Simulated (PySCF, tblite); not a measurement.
# C4H5BrFGe radical: geometry, infrared bands and EPR parameters

Aim: predict the infrared bands and EPR parameters of C4H5BrFGe radical (`FC1=C[CH2][GeH2][C]1Br`).

The runs use tblite 0.8.0 and PySCF 2.14.0, with density-fitted response routines of our own; the level of theory stands in each step. All values are computed, except where a source is named. Atoms count from 0, in the outputs and in this text.

### 1 Starting geometry

12 atoms, charge 0, multiplicity 2; geometry from: force field or distance geometry start.

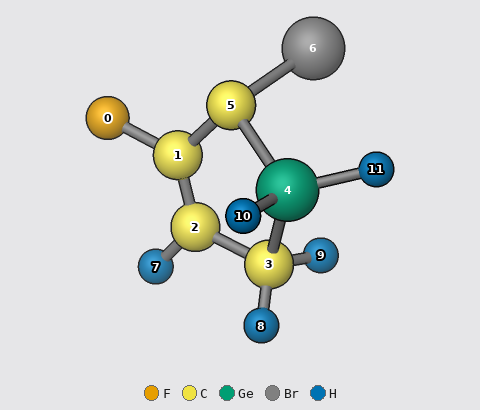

As it starts; fluorine amber, carbon yellow, germanium teal, bromine grey, hydrogen blue, atoms numbered.

### 2 Relaxing the molecule with GFN2-xTB

Job settings and geometry (Å):

```
{"job": {"kind": "relax", "xc": "GFN2-xTB", "basis": "xTB"}, "charge": 0, "multiplicity": 2}
F      0.359800    -2.617400    -0.999300
C      0.198600    -1.308700    -0.472500
C     -0.932400    -0.778700    -0.341100
C     -1.069700     0.594300     0.209600
Ge     0.758800     1.230300    -0.107800
C      1.417500    -0.599900    -0.043200
Br     1.903700    -0.910700     1.806700
H     -1.884100    -1.302600    -0.655100
H     -1.798400     1.210600    -0.295000
H     -1.183600     0.549200     1.319900
H      0.923400     1.868900    -1.498200
H      1.307600     2.064200     1.049900
```

Launch:

```sh
$ OMP_NUM_THREADS=1 python probes_run.py task.json out
```

This one command runs all jobs of the session in turn.

What it wrote:

```text
step      E/eV     max force
  0    -590.99090    6.494
  1    -591.15547    4.603
  2    -591.38158    1.368
  3    -591.42880    0.875
  4    -591.45381    0.711
  5    -591.51467    0.472
  6    -591.53124    0.462
  7    -591.58122    0.632
  8    -591.61951    0.705
  9    -591.66681    0.565
 10    -591.70071    0.516
 11    -591.73237    0.435
 12    -591.75848    0.490
 13    -591.80100    0.601
 14    -591.84435    0.662
 15    -591.89207    0.652
 16    -591.93398    0.794
 17    -591.96816    0.647
 18    -591.98823    1.084
 19    -592.03895    0.657
 20    -592.08055    0.429
 21    -592.10024    0.285
 22    -592.10672    0.241
 23    -592.11475    0.226
 24    -592.12171    0.300
 25    -592.12887    0.273
 26    -592.13390    0.190
 27    -592.13871    0.186
 28    -592.14473    0.272
 29    -592.15323    0.399
 30    -592.16293    0.360
 31    -592.17180    0.245
 32    -592.18061    0.336
 33    -592.19283    0.429
 34    -592.20916    0.575
 35    -592.22475    0.509
 36    -592.23633    0.314
 37    -592.24421    0.292
 38    -592.25064    0.299
 39    -592.25725    0.281
 40    -592.25907    0.283
 41    -592.26423    0.184
 42    -592.26622    0.161
 43    -592.26958    0.132
 44    -592.27471    0.122
 45    -592.27686    0.122
 46    -592.27975    0.108
 47    -592.28178    0.129
 48    -592.28420    0.125
 49    -592.28606    0.119
 50    -592.28756    0.096
 51    -592.28881    0.127
 52    -592.28971    0.118
 53    -592.29035    0.095
 54    -592.29101    0.090
 55    -592.29199    0.068
 56    -592.29248    0.072
 57    -592.29280    0.047
 58    -592.29298    0.032
 59    -592.29314    0.036
 60    -592.29331    0.032
 61    -592.29345    0.023
 62    -592.29354    0.023
 63    -592.29360    0.020
 64    -592.29365    0.020
 65    -592.29370    0.018
 66    -592.29375    0.015
 67    -592.29377    0.015
 68    -592.29379    0.015
 69    -592.29382    0.014
 70    -592.29384    0.015
 71    -592.29386    0.013
 72    -592.29387    0.008
```

Step by step: (not every step is listed)

```tsv
step	energy from step 0 (eV)	largest force (eV/Å)
0	0.0000	6.4938
1	-0.1646	4.6033
2	-0.3907	1.3681
3	-0.4379	0.8752
4	-0.4629	0.7105
5	-0.5238	0.4720
6	-0.5403	0.4619
7	-0.5903	0.6318
8	-0.6286	0.7050
13	-0.8101	0.6010
18	-0.9973	1.0837
23	-1.1238	0.2259
28	-1.1538	0.2717
33	-1.2019	0.4286
38	-1.2597	0.2993
43	-1.2787	0.1322
48	-1.2933	0.1250
53	-1.2994	0.0952
58	-1.3021	0.0318
63	-1.3027	0.0205
67	-1.3029	0.0145
68	-1.3029	0.0147
69	-1.3029	0.0139
70	-1.3029	0.0147
71	-1.3030	0.0126
72	-1.3030	0.0081
```

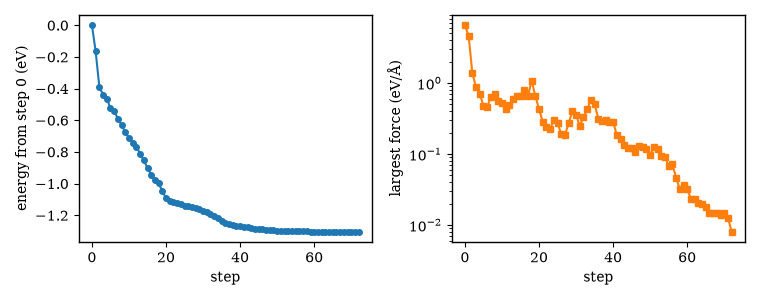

Energy and force, step by step.

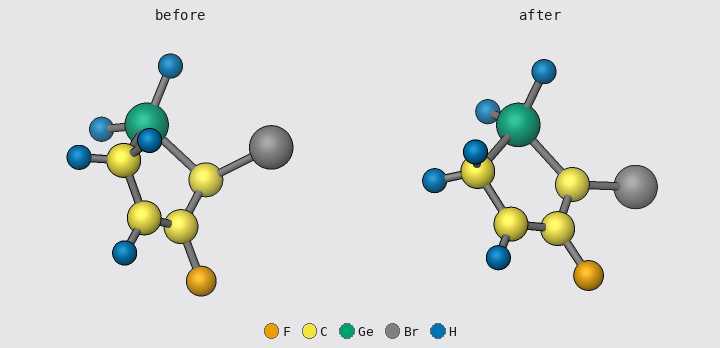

Before and after, at one scale.

Distances of close pairs at the start and the end, largest changes first:

```tsv
bond	before (Å)	after (Å)	change (Å)
C1–C2	1.256	1.367	+0.111
C1–C5	1.474	1.392	-0.082
F0–C1	1.420	1.346	-0.074
C5–Br6	1.938	1.870	-0.068
C2–H7	1.131	1.077	-0.053
Ge4–H10	1.539	1.503	-0.036
C3–Ge4	1.962	1.992	+0.030
Ge4–H11	1.529	1.503	-0.026
```

The end geometry stands in the next job.

### 3 Harmonic vibrations with GFN2-xTB

Job settings and geometry (Å):

```
{"job": {"kind": "ir", "xc": "GFN2-xTB", "basis": "xTB"}, "charge": 0, "multiplicity": 2}
F      0.250716    -2.712074    -0.158843
C      0.139993    -1.373064    -0.080443
C     -1.089038    -0.787007    -0.199524
C     -1.174527     0.697572    -0.103575
Ge     0.709336     1.280273     0.176112
C      1.263346    -0.575435     0.119443
Br     2.980670    -1.294646     0.296926
H     -1.974881    -1.378997    -0.359723
H     -1.623051     1.110264    -1.010533
H     -1.834730     0.985288     0.718536
H      1.331120     2.107212    -0.914338
H      1.022244     1.939929     1.489935
```

What it wrote:

```text
mode    cm-1     km/mol
  1      66.6      1.34
  2     123.8      0.58
  3     177.3      0.01
  4     210.8      0.04
  5     215.7      0.63
  6     326.4     24.42
  7     391.9     14.93
  8     467.5      0.57
  9     498.7      2.07
 10     502.1     29.94
 11     529.8     38.08
 12     586.2     72.37
 13     658.5     32.93
 14     676.2     45.71
 15     730.5     24.81
 16     831.3    151.59
 17     876.7      2.47
 18     951.9     53.55
 19    1051.0     22.15
 20    1058.8      4.95
 21    1178.6     62.41
 22    1196.2      8.72
 23    1350.0    102.13
 24    1418.8     15.92
 25    1489.8     35.46
 26    1958.3    161.74
 27    2000.6    361.52
 28    2918.8     14.95
 29    2948.2     15.30
 30    3108.5     10.98
```

The strongest bands and the atoms that carry them (share of the mass-weighted mode):

```tsv
cm⁻¹	km/mol	atoms
586	72.4	H11 41 %, H10 41 %, C3 13 %
676	45.7	H7 66 %, C2 11 %
831	151.6	H11 48 %, H10 48 %
952	53.5	C5 30 %, C2 25 %, F0 12 %
1179	62.4	C2 26 %, H7 23 %, C3 22 %, C1 11 %
1350	102.1	C1 59 %, C5 27 %
1958	161.7	H10 51 %, H11 48 %
2001	361.5	H11 51 %, H10 48 %
```

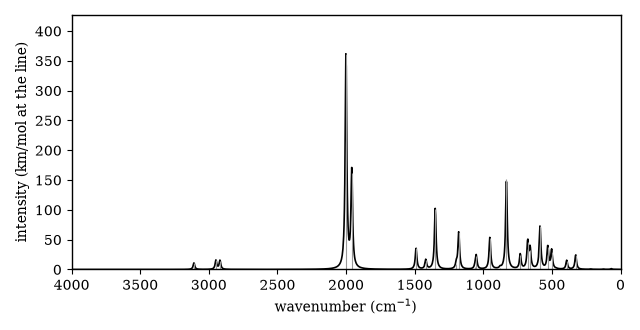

The infrared spectrum from these modes, unscaled. Lines are broadened to a width of 14 cm⁻¹ (Lorentzian).

### 4 EPR parameters: B3LYP/def2-TZVP-core+pcH-1

Same as in step 3 but for these lines:

```diff
@@ -1,2 +1,2 @@
-{"job": {"kind": "ir", "xc": "GFN2-xTB", "basis": "xTB"}, "charge": 0, "multiplicity": 2}
+{"job": {"kind": "epr", "basis": "pcH-1"}, "charge": 0, "multiplicity": 2}
 F      0.250716    -2.712074    -0.158843
```

Level: UKS B3LYP, def2-TZVP-core on Br Ge, pcH-1 on C F H, non-relativistic, mean-field spin-orbit, GIAO.

What it wrote:

```text
UKS, coarse grid
  cycle   1  E = -4906.35365170  |g| = 2.07e+00
  cycle   2  E = -4906.27385892  |g| = 1.13e+00
  cycle   3  E = -4906.38606172  |g| = 6.41e-01
  cycle   4  E = -4906.48231233  |g| = 1.48e-01
  cycle   5  E = -4906.49177852  |g| = 5.15e-02
  cycle   6  E = -4906.49303963  |g| = 1.21e-02
  cycle   7  E = -4906.49312286  |g| = 5.64e-03
  cycle   8  E = -4906.49314413  |g| = 2.20e-03
  cycle   9  E = -4906.49314902  |g| = 1.41e-03
  cycle  10  E = -4906.49315036  |g| = 5.57e-04
UKS, final grid
  cycle   1  E = -4906.49315870  |g| = 7.02e-04
  cycle   2  E = -4906.49315834  |g| = 1.20e-03
  cycle   3  E = -4906.49315889  |g| = 5.66e-05
  cycle   4  E = -4906.49315889  |g| = 4.10e-05
  cycle   5  E = -4906.49315889  |g| = 1.76e-05
E = -4906.49315889 Eh   <S^2> = 0.7729 (exact 0.7500)
g shifts (ppm)      1          2          3
  rmc          -155       -155       -155
  gc            -14         30         31
  oz_so       -2974      13394      17206
  total       -3143      13270      17082
hyperfine (MHz)  atom isotope    a_iso     a_fc   dipolar eigenvalues
    0   19F     -30.07     -30.17    -71.20     25.92     45.28
    1   13C     -50.63     -50.71    -27.92     12.30     15.62
    2   13C      50.68      51.00    -49.15    -47.54     96.69
    3   13C     -18.82     -18.83     -1.21      0.54      0.67
    4  73Ge      10.55      10.71     -0.99     -0.56      1.55
    5   13C      72.88      70.74    -50.27    -49.20     99.47
    6  79Br       5.05      10.66    -99.86    -54.86    154.71
    7    1H     -39.43     -39.39    -23.54     -0.48     24.02
    8    1H      52.54      52.55     -3.46     -2.11      5.57
    9    1H      54.08      54.09     -3.46     -2.12      5.58
   10    1H      32.40      32.40     -1.83     -1.34      3.17
   11    1H      31.72      31.71     -1.83     -1.35      3.17
```

Wall time 6.1 min (1 thread of Arm Neoverse V2, shared host); peak memory 1.4 GiB.

Principal g values 1.99918, 2.01559, 2.01940; g(iso) = 2.01139, against 2.00232 for a free electron.

Mean a(iso) over the nuclei that a row names, and the largest dipolar term of the row (other rows stand at the frozen geometry):

```tsv
nuclei	isotope	a(iso) (MHz)	a(iso) (G, at g = 2.0023)	largest dipolar term (MHz)
C5	13C	72.9	26.0	99.5
H8, H9	1H	53.3	19.0	5.6
C2	13C	50.7	18.1	96.7
C1	13C	-50.6	-18.1	-27.9
H7	1H	-39.4	-14.1	24.0
H10, H11	1H	32.1	11.4	3.2
F0	19F	-30.1	-10.7	-71.2
C3	13C	-18.8	-6.7	-1.2
Ge4	73Ge	10.5	3.8	1.6
Br6	79Br	5.1	1.8	154.7
```

Mulliken spin populations:

```tsv
atom	value (e)
F0	-0.01
C1	-0.22
C2	0.61
C3	-0.04
Ge4	-0.03
C5	0.59
Br6	0.05
H7	-0.03
H8	0.02
H9	0.02
H10	0.02
H11	0.02
```

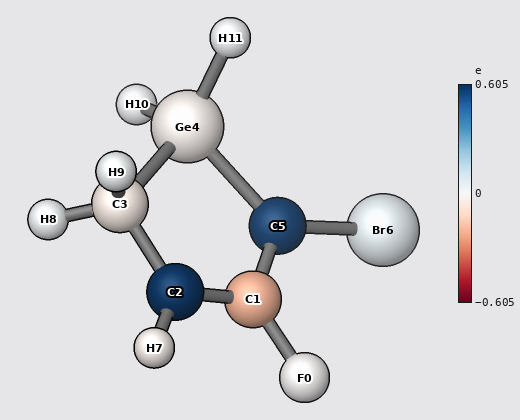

Mulliken spin populations, as colours on the atoms.

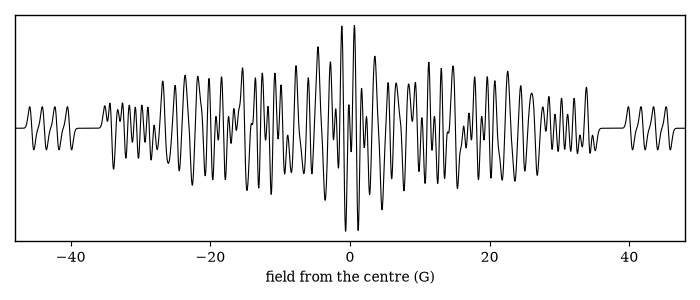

First-order isotropic spectrum (first derivative, main isotopes with spin only, couplings over 0.8 MHz, Gaussian width 0.3 G; couplings of the frozen geometry, rotation of groups not averaged beyond the rows shown).

Orbitals, density, ELF and potential are computed afterwards from the orbital file.

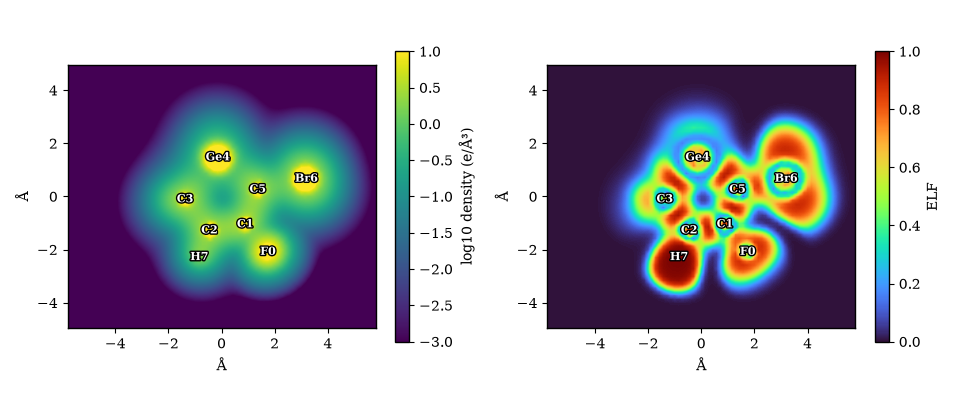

Density (left) and ELF (right) in a plane through or near 8 of the atoms.

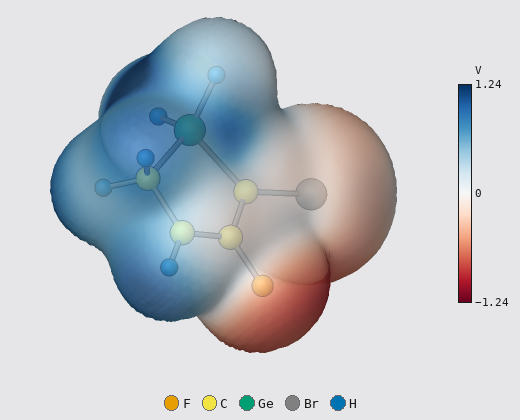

The potential that a unit positive charge feels on the 0.002 e/bohr³ surface, from -0.88 V near F0 to 1.24 V near Ge4.

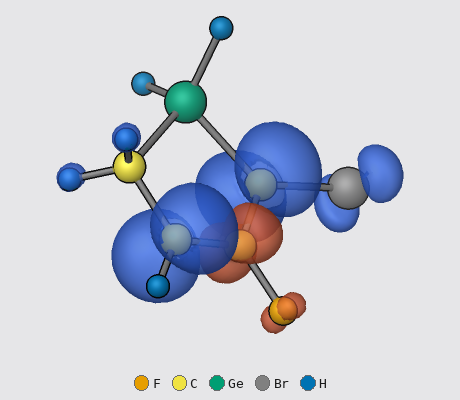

Spin density at ±0.03 e/Å³ (alpha excess blue, beta excess red).

### 5 What came out

```
                                                                  quantity                  value
                                 strongest single infrared mode (GFN2-xTB)  2001 cm⁻¹, 362 km/mol
                                              zero-point energy (GFN2-xTB)          43.6 kcal/mol
                                                            g(iso) (B3LYP)                2.01139
                                                                      ⟨S²⟩     0.773 (exact 0.75)
                                        largest a(iso) (averaged by class)    13C on C5, 72.9 MHz
potential on the surface of density 0.002 e/bohr³, 1st and 99th percentile     -0.88 V and 1.24 V
```

**Reading.** The optimisation took 72 steps and gained 1.303 eV; among the close pairs (by a distance rule), C1–C2 changed most, from 1.256 to 1.367 Å. No mode is imaginary among the 30: a minimum at this level. The strongest single mode, at 2001 cm⁻¹, moves mainly H11 and H10. GFN2-xTB is a fitted tight-binding method: band positions and strengths are rough. Its intensities can rank the bands wrongly. The largest spin populations lie on C2 (0.61 e), C5 (0.59 e). The isotropic g lies 9.1 ppt above the free-electron value. The hyperfine terms hold no scalar relativity, which the heavier nuclei need. The conformer search found further structures of the same energy, which may be mirror or relabelled copies of this one.
